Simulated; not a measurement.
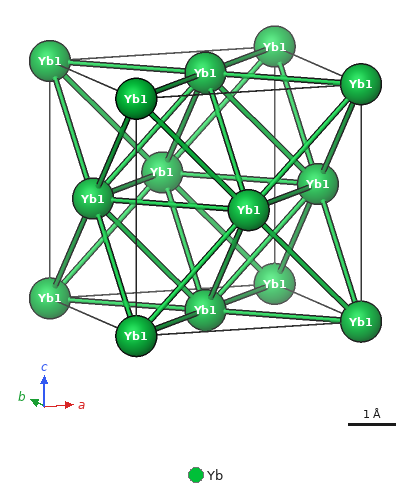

Figure 1. The input geometry (ball-and-stick view of the cell 4 times as large as that of the calculation, set on its symmetry axes, seen slightly off an axis; atoms are numbered from 1 in the order of the input). An atom can appear more than once, as a periodic image. Near neighbours in the periodic cell (some may lie outside the picture): Yb has 12 Yb at 3.69 Å.

## Geometry relaxation of Yb

System: Yb (Fm-3m, 1 atom in the cell).
Method: DFT, PBE, PAW with the program's default frozen-core files, scalar-relativistic, no spin polarisation.

The structure was built on a prototype by a generator; it need not be a known phase. It belongs to a series of runs on one base structure; here: cell relaxed at zero pressure. Figures and captions count atoms from 1; the log counts them from 0 in places.

### The input
```yaml
crystal:
  lattice:
    - [0.0, 2.6115853807, 2.6115853807]
    - [2.6115853807, 0.0, 2.6115853807]
    - [2.6115853807, 2.6115853807, 0.0]
  atoms:
    - { symbol: Yb, position: [0.0, 0.0, 0.0] }
kpoints:
  mp_grid: { grid: [13, 13, 13] }
scf:
  occupations: { method: fermi_dirac, width: 0.05 }
hamiltonian:
  xc: pbe
  pseudopotentials: { kind: paw }
output:
  forces: true
  stress: true
  write_density: true
  write_potential: true
  elf: true
  volumetric_format: npy
relax:
  f_tol: 0.005
  max_steps: 40
  cell: {}
```

Hardware: 2 threads of Intel Xeon @ 2.50GHz (Skylake/Cascade Lake), 32 GiB of memory available, shared host.

Launch command:
```bash
dft run input.yaml --threads 2 --pin off --max-ram 7168MiB --backend cpu --events-out ev --progress --plain --runs-dir out
```

### Log
```
Engine: dft, x86_64-unknown-linux-gnu
Pseudopotentials: kind: paw
Pseudopotential: Yb, paw, valence charge 24, recommended cutoff 420 eV (normal), Yb.paw
Functional definition: PBE
  parameter kappa = 0.804
  parameter beta = 0.06672455060314922
  exchange = pbe_x(kappa = kappa, mu = beta*pi^2/3)
  correlation = pbe_c(beta = beta)
Crystal: 1 atoms, lattice volume = 35.624 Å³
Basis set: ecut = 420 eV, 725 PW (Γ), exchange–correlation on 50×50×50 points (8 copies of the dense FFT grid, shifted against one another)
Bands: 16, of which v1, the nominal top of the filled ones, is band 12 counted from 1 (11 counted from 0)
Symmetry: 48 space group operations
Space group: Fm-3m (ITA 225), of the structure as read, at distance tolerance 3.3e-5 Å
k-points: 84 of 2197
Non-local potential: Yb, projectors of the file, l = 0: 3, l = 1: 2, l = 2: 2, l = 3: 3
PAW form: soft (Blöchl's): semilocal exchange-correlation on the pseudo side does not see the compensation charge
PAW one-centre angular grid: Yb, 590 points (default); XC on 64 Gauss nodes
Initial density: superposition of atomic densities (neutral atoms: chi_scale 0, normalization atom), corrected by the library's trained network
Initial wavefunctions: pseudopotential atomic-orbital guess
Functional: x = pbe(κ = 0.804, μ = 0.2195149727645171), c = pbe(β = 0.06672455060314922)
SCF iter   1: F=—  HF=-13795.043215 eV  |F-HF|=—  |Δ(HF+E_count)|=         —  Δρ=1.31e-2  dr2=5.01e-2  ethr=1.77e-3  ⟨swp⟩=5.5  Hψ=6651  notcnv=0
preconditioner: auto → Kerker (q_TF=auto, 2.554 Å⁻¹)  [metal: Δε(μ)=0.048 eV  Ē_g=9.954 eV  σ=0.050 eV  W_gap=0.24  n_scr=14 (ndim 8)  ℏωp=29.2 eV  f_vac=0.000  D(μ)=0.87/eV (n_scr^D=8)]
SCF iter   2: F=—  HF=-13795.032843 eV  |F-HF|=—  |Δ(HF+E_count)|=   1.04e-2  Δρ=3.90e-3  dr2=5.12e-3  ethr=2.09e-4  ⟨swp⟩=2.1  Hψ=3079  notcnv=0
SCF iter   3: F=—  HF=-13795.031472 eV  |F-HF|=—  |Δ(HF+E_count)|=   1.37e-3  Δρ=2.02e-3  dr2=1.72e-3  ethr=2.13e-5  ⟨swp⟩=1.2  Hψ=1368  notcnv=0
SCF iter   4: F=—  HF=-13795.030755 eV  |F-HF|=—  |Δ(HF+E_count)|=   7.17e-4  Δρ=2.98e-4  dr2=5.50e-5  ethr=7.15e-6  ⟨swp⟩=2.0  Hψ=2047  notcnv=0
SCF iter   5: F=—  HF=-13795.030813 eV  |F-HF|=—  |Δ(HF+E_count)|=   5.78e-5  Δρ=2.07e-4  dr2=9.44e-6  ethr=2.29e-7  ⟨swp⟩=2.8  Hψ=2326  notcnv=0
SCF iter   6: F=—  HF=-13795.030812 eV  |F-HF|=—  |Δ(HF+E_count)|=   6.58e-7  Δρ=1.53e-4  dr2=6.61e-6  ethr=3.94e-8  ⟨swp⟩=2.0  Hψ=2354  notcnv=0
SCF iter   7: F=—  HF=-13795.030811 eV  |F-HF|=—  |Δ(HF+E_count)|=   9.11e-7  Δρ=6.61e-5  dr2=1.33e-6  ethr=2.75e-8  ⟨swp⟩=1.0  Hψ=1344  notcnv=0
SCF iter   8: F=-13795.030811 eV  HF=-13795.030811 eV  |F-HF|=1.46e-8  |Δ(HF+E_count)|=   5.10e-7  Δρ=9.58e-6  dr2=2.99e-8  ethr=4.17e-10  ⟨swp⟩=8.9  Hψ=10601  notcnv=0
SCF 1 converged in 8 iterations: F = -13795.030811 eV  dr2 = 2.99e-8
  greatest PAW one-centre occupation: 0.997 electrons in one spin orbital (limit 2), on the Yb atom at site 0 (counted from 0), in its partial waves of l = 0
relax step   1: F+E_penalty+E_count = -13795.03081059 eV  Δ(F+E_penalty+E_count) = +0.000e0 eV  max|allowed force component| = 0.000e0 eV/Å  Δτ_max = 0.0000 Å  P = +0.011 GPa  Ω = 35.624 Å³  (8 SCF iters, dr2 threshold 1.00e-7 eV, accepted)
Initial density: handed on by an earlier stage of this run
Initial wavefunctions: pseudopotential atomic-orbital guess (no wavefunctions were taken with the density)
iter 1 solved again at ethr=8.38e-8 eV; its pass at ethr=3.10e-3 eV (dr2=2.01e-5 eV) is discarded
SCF iter   1: F=—  HF=-13795.030811 eV  |F-HF|=—  |Δ(HF+E_count)|=         —  Δρ=1.18e-5  dr2=4.07e-8  ethr=8.38e-8  ⟨swp⟩=4.4  Hψ=11569  notcnv=0
preconditioner: auto → Kerker (q_TF=auto, 2.554 Å⁻¹)  [metal: Δε(μ)=0.039 eV  Ē_g=9.872 eV  σ=0.050 eV  W_gap=0.19  n_scr=14 (ndim 8)  ℏωp=29.2 eV  f_vac=0.000  D(μ)=1.09/eV (n_scr^D=8)]
SCF iter   2: F=—  HF=-13795.030811 eV  |F-HF|=—  |Δ(HF+E_count)|=   5.09e-7  Δρ=5.87e-6  dr2=1.53e-8  ethr=1.70e-10  ⟨swp⟩=2.8  Hψ=2789  notcnv=0
SCF iter   3: F=—  HF=-13795.030811 eV  |F-HF|=—  |Δ(HF+E_count)|=   9.85e-9  Δρ=5.82e-6  dr2=1.39e-8  ethr=6.37e-11  ⟨swp⟩=2.1  Hψ=2117  notcnv=0
SCF iter   4: F=—  HF=-13795.030811 eV  |F-HF|=—  |Δ(HF+E_count)|=  4.71e-10  Δρ=2.90e-6  dr2=4.14e-9  ethr=5.80e-11  ⟨swp⟩=1.0  Hψ=1344  notcnv=0
SCF iter   5: F=—  HF=-13795.030811 eV  |F-HF|=—  |Δ(HF+E_count)|=  6.88e-10  Δρ=1.41e-6  dr2=5.84e-10  ethr=1.73e-11  ⟨swp⟩=2.1  Hψ=2290  notcnv=0
SCF iter   6: F=—  HF=-13795.030811 eV  |F-HF|=—  |Δ(HF+E_count)|=  8.73e-11  Δρ=3.44e-7  dr2=4.97e-11  ethr=2.43e-12  ⟨swp⟩=1.5  Hψ=1482  notcnv=0
SCF iter   7: F=-13795.030811 eV  HF=-13795.030811 eV  |F-HF|=1.82e-12  |Δ(HF+E_count)|=  1.27e-11  Δρ=4.53e-8  dr2=5.64e-13  ethr=1.00e-12  ⟨swp⟩=5.9  Hψ=7553  notcnv=0
SCF 2 converged in 7 iterations: F = -13795.030811 eV  dr2 = 5.64e-13
relax step   2: F+E_penalty+E_count = -13795.03081060 eV  Δ(F+E_penalty+E_count) = -5.313e-9 eV  max|allowed force component| = 0.000e0 eV/Å  Δτ_max = 0.0000 Å  P = +0.011 GPa  Ω = 35.624 Å³  stress off target by 1.14e-2 GPa  SCF on the basis re-selected at this cell (its energy is not comparable with the rows above)  (7 SCF iters)
```

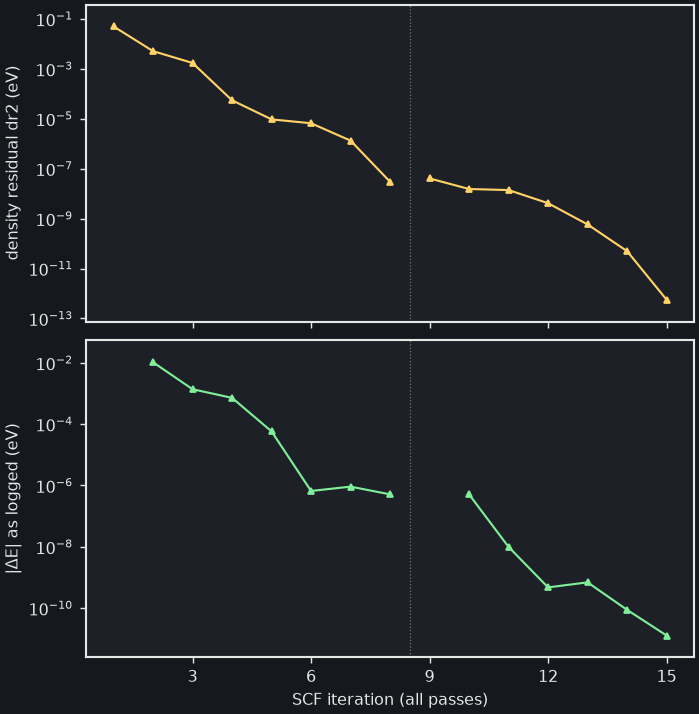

Figure 2. Convergence of the self-consistent field: density residual dr2 and size of the energy change against the SCF iteration. The dotted lines part the SCF passes of the relaxation: geometry steps, rejected trials and re-solves on a re-selected basis. The passes take 8 and 7 iterations.

```
basis re-selected at this cell: Δ(F+E_penalty+E_count) = -5.313e-9 eV, ΔP = -0.000 GPa vs the last step (what re-selecting the basis moved, of the pressure what is left beyond the Pulay correction that the steps carried, after the strain that the cell walked since its last selection, with what the two solves' SCF thresholds leave and, on support functions, any second-order correction that the steps lacked; it is no measure of the basis error at this ecutwfc). This SCF's stress stands 1.14e-2 GPa from its target on what of the cell is left free (relax.cell.stress_tol is 5.00e-2 GPa) and its largest allowed force component is 0.00e0 eV/Å (relax.f_tol is 5.00e-3 eV/Å): within both
SCF converged after 7 iterations
Free energy (F): -13795.030811 eV
Harris-Foulkes:  -13795.030811 eV  (|F-HF|=1.82e-12)
Internal energy: -13795.019641 eV  (E = F + TS)
E sigma→0 (E₀):  -13795.025226 eV
Entropy (-TS):   -0.011170 eV (-11.170 meV/atom)
Fermi energy:    10.784664 eV
--- Per-component energies (eV) ---
  E_band       = 2.318006
  E_kinetic    = 353.837137
  E_local      = -6268.790926  (includes V_loc(G=0)·N_el)
  E_nonlocal   = 550.880969
  E_hartree    = 2726.594268
  E_xc         = -162.860883
  E_vxc        = -202.745621  (∫ρ·V_xc dr)
  E_paw        = -7354.387225  (= ΣΔE_a)
  E_vpaw       = 115.947939  (= ΣTr[D̂ρ^β])
  E_aug_tail   = 0.000003  (compensation charges beyond the density's cutoff)
  E_ewald      = -3640.292983
  E_smearing   = -0.011170  (= −TS)
  E_closure    = 0.000000  (closes the sum)
  Σ components = -13795.030811   (vs F -13795.030811, Δ=0.00e0)
--- Forces (eV/Å), atoms counted from 1 ---
  atom   1  Yb    -0.00000000     0.00000000    -0.00000000
  max |Σ_I F_I| component: 6.08e-31 eV/Å
--- Stress (GPa, compression-positive) ---
        0.011362       0.000000      -0.000000
       -0.000000       0.011362       0.000000
        0.000000       0.000000       0.011362
  P = ⅓ Tr σ = 0.0114 GPa (0.114 kbar)
--- Band table (eV; the first three rows and the last of 84) ---
  k-point 0: bands = ["-40.8450", "-13.0595", "-13.0595", "-13.0595", "5.5738", "10.2727", "10.3686", "10.3686", "10.3686", "10.4652", "10.4652", "10.4652", "13.6492", "13.6492", "13.6492", "15.8023"]
  k-point 1: bands = ["-40.8440", "-13.0805", "-13.0622", "-13.0622", "5.7128", "10.2741", "10.3660", "10.3719", "10.3719", "10.4573", "10.4573", "10.4654", "13.4601", "13.7211", "13.7211", "15.7138"]
  k-point 2: bands = ["-40.8412", "-13.1381", "-13.0699", "-13.0699", "6.1161", "10.2787", "10.3590", "10.3812", "10.3812", "10.4376", "10.4376", "10.4660", "13.0002", "13.8734", "13.8734", "15.5696"]
  k-point 83: bands = ["-40.8221", "-13.3050", "-13.2756", "-13.1863", "10.2740", "10.3216", "10.3661", "10.3679", "10.3896", "10.3897", "10.4295", "10.7307", "11.4876", "11.5807", "13.8218", "17.5379"]
--- Relaxed structure (1 steps of the walk, 1 accepted, 1 SCFs on fresh bases) ---
  F+E_penalty+E_count = -13795.03081060 eV   max|allowed force component| = 0.000e0 eV/Å   (the final SCF, on the basis selected at the relaxed cell)
  cell:  # Å, volume = 35.6240 Å³
    - [0.0, 2.6115853807, 2.6115853807]
    - [2.6115853807, 0.0, 2.6115853807]
    - [2.6115853807, 2.6115853807, 0.0]
  atoms:
    - { symbol: Yb, position: [0.0, 0.0, 0.0] }
```

### File rho_z.tsv
```
# z_ang	rho[e/angstrom^3]
# format = dft-planar-average/11
# lattice	0.000000000	2.611585381	2.611585381
# lattice	2.611585381	0.000000000	2.611585381
# lattice	2.611585381	2.611585381	0.000000000
# sites	1
# site	70	0.000000000	0.000000000	0.000000000
0.000000	2.259496e0
0.147734	2.106211e0
0.295467	1.711571e0
0.443201	1.226317e0
0.590934	7.933130e-1
0.738668	4.831466e-1
0.886401	2.939200e-1
1.034135	1.895070e-1
1.181869	1.340306e-1
1.329602	1.045711e-1
1.477336	8.910792e-2
1.625069	8.146966e-2
1.772803	7.837604e-2
1.920537	7.837604e-2
2.068270	8.146966e-2
2.216004	8.910792e-2
2.363737	1.045711e-1
2.511471	1.340306e-1
2.659204	1.895070e-1
2.806938	2.939200e-1
2.954672	4.831466e-1
3.102405	7.933130e-1
3.250139	1.226317e0
3.397872	1.711571e0
3.545606	2.106211e0
```

### File v_z.tsv
```
# z_ang	v_es[eV]	v_tot[eV]
# format = dft-planar-average/11
# xc	pbe
# density_cutoff_ev	1680
# datasets	Yb=:simpson_from_first_knot:soft
# lattice	0.000000000	2.611585381	2.611585381
# lattice	2.611585381	0.000000000	2.611585381
# lattice	2.611585381	2.611585381	0.000000000
# sites	1
# site	70	0.000000000	0.000000000	0.000000000
0.000000	-1.954774e0	-1.326415e1
0.147734	-1.638954e0	-1.287043e1
0.295467	-7.338085e-1	-1.173581e1
0.443201	6.442254e-1	-9.983732e0
0.590934	2.332434e0	-7.796866e0
0.738668	4.172913e0	-5.368699e0
0.886401	6.038798e0	-2.884245e0
1.034135	7.809474e0	-5.327128e-1
1.181869	9.324294e0	1.475930e0
1.329602	1.043280e1	2.948304e0
1.477336	1.112740e1	3.867354e0
1.625069	1.154298e1	4.371155e0
1.772803	1.174980e1	4.565451e0
1.920537	1.174980e1	4.565451e0
2.068270	1.154298e1	4.371155e0
2.216004	1.112740e1	3.867354e0
2.363737	1.043280e1	2.948304e0
2.511471	9.324294e0	1.475930e0
2.659204	7.809474e0	-5.327128e-1
2.806938	6.038798e0	-2.884245e0
2.954672	4.172913e0	-5.368699e0
3.102405	2.332434e0	-7.796866e0
3.250139	6.442254e-1	-9.983732e0
3.397872	-7.338085e-1	-1.173581e1
3.545606	-1.638954e0	-1.287043e1
```

### Trajectory as extended XYZ (Å, eV, eV/Å), 2 frames, from step=1 to step=2
```
1
Lattice="0.0000 2.6116 2.6116 2.6116 0.0000 2.6116 2.6116 2.6116 0.0000" Properties=species:S:1:pos:R:3:forces:R:3 step=1 energy=-13795.03081 pressure_GPa=0.01
Yb    0.0000    0.0000    0.0000    0.0000   0.0000   0.0000
1
Lattice="0.0000 2.6116 2.6116 2.6116 0.0000 2.6116 2.6116 2.6116 0.0000" Properties=species:S:1:pos:R:3:forces:R:3 step=2 energy=-13795.03081 pressure_GPa=0.01
Yb    0.0000    0.0000    0.0000    0.0000   0.0000   0.0000
```

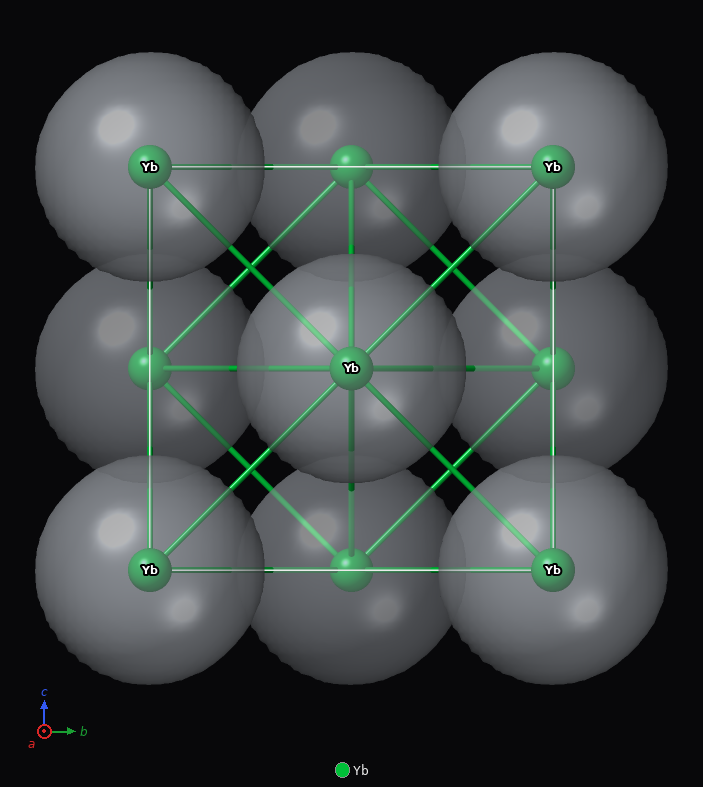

Figure 3. Isosurface of the valence charge density (pseudo) at 0.1 e/Å³ (grey), seen along the a axis. Sticks mark near contacts. The outline is the cell set on symmetry axes. At this value the density breaks into separate islands; it holds about 95 % of the electrons treated as valence (semicore included). It is pinched off along the Yb–Yb (3.69 Å) contacts. On the grid the lowest density along these lines, outside the cores, is 0.08 e/Å³ (Yb–Yb, 3.69 Å). Core electrons are frozen (PAW), so the fields are smoothed inside the atomic spheres.

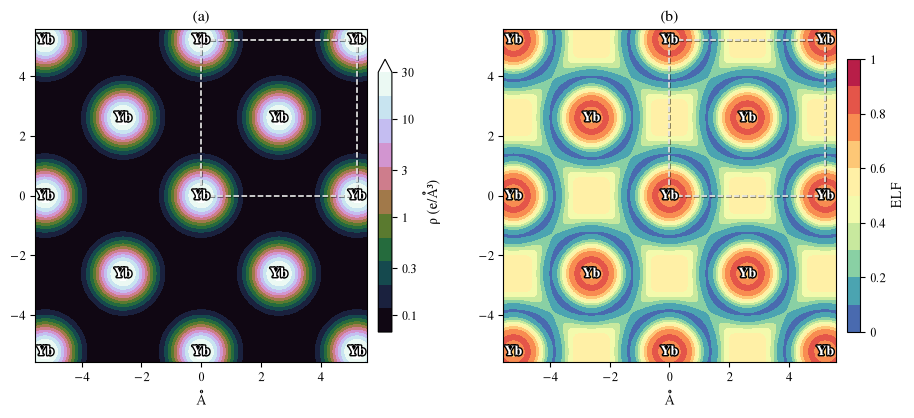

Figure 4. (a) valence pseudo-density; (b) electron localisation function on the (001) plane of the conventional cell. Yb–Yb (3.69 Å): ρ is about 0.08 e/Å³ halfway; the ELF is about 0.20 at the midpoint. Away from the nuclei the density in this plane falls to 0.07 e/Å³ at its lowest. 5. The strong features right at Yb lie inside the PAW spheres (semicore, d or f shells) and say nothing about bonding.

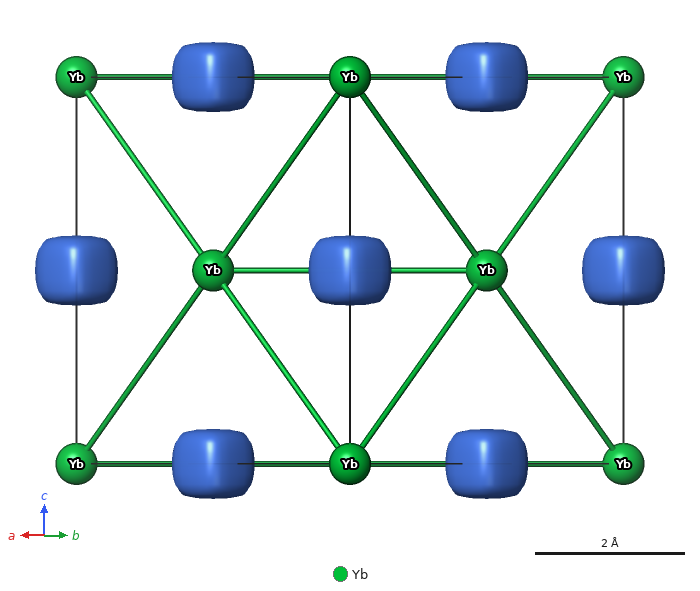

Figure 5. Isosurface of the electron localisation function at 0.55 (blue), seen along [110]. Only the valence region is drawn (cores and ρ < 0.01 e/Å³ removed). Sticks mark near contacts. The outline is the cell set on symmetry axes. Profiles from the grid: Yb–Yb (3.69 Å): the ELF is about 0.20 at the midpoint.

### Key numbers

```csv
quantity,value
outcome,converged
space group (tolerance 0.01 Å),Fm-3m (225)
electrons treated,24
free energy,−13795.0308 eV
Fermi energy,10.785 eV
pressure,0.01 GPa
final volume,35.62 Å³
largest force (length of the vector) at the end,under 0.001 eV/Å
final cell,"a = 3.693 Å, b = 3.693 Å, c = 3.693 Å, α = 60.00°, β = 60.00°, γ = 60.00°"
wall time,3.3 s (CPU time 6.1 s)
peak memory,0.43 GiB
```
